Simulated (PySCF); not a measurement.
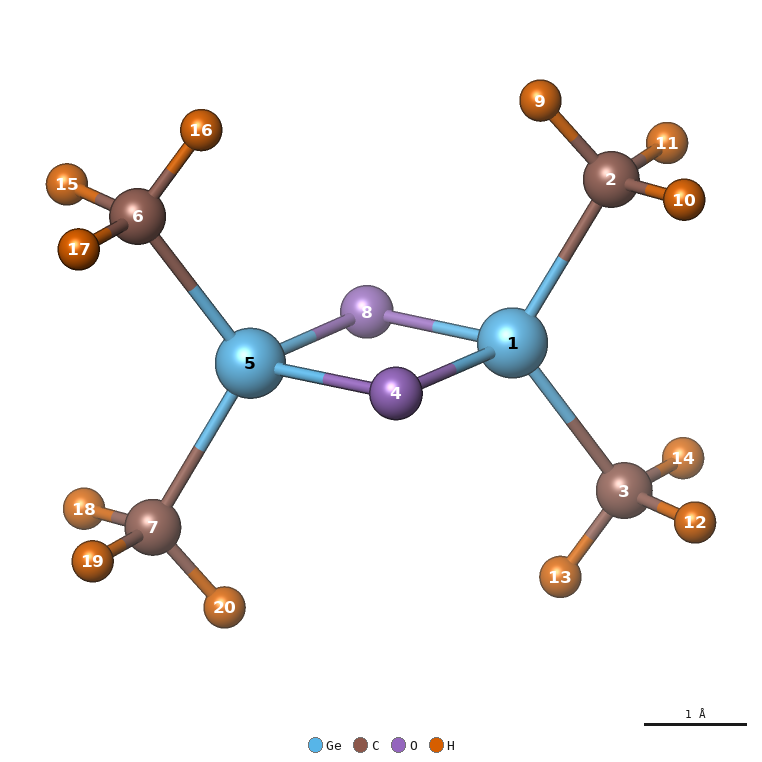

Orthographic view. Atoms fade into the background with distance from the viewer. Computed geometry: PBE0-D3(BJ)/def2-SVP optimisation. No frequency run is at hand to confirm it as a minimum.

Write the connection table.

Ge1: C2, C3, O4, O8
C2: Ge1, H9, H10, H11
C3: Ge1, H12, H13, H14
O4: Ge1, Ge5
Ge5: O4, C6, C7, O8
C6: Ge5, H15, H16, H17
C7: Ge5, H18, H19, H20
O8: Ge1, Ge5
(terminal hydrogens appear only as neighbours)

Cost: the PBE0-D3(BJ)/def2-SVP geometry optimisation behind this (20 atoms in its input) needed 1.9 min of wall time on 2 threads of Intel Xeon Platinum 8581C, with a peak memory of 1.2 GiB. The host was shared, so the time is rough.
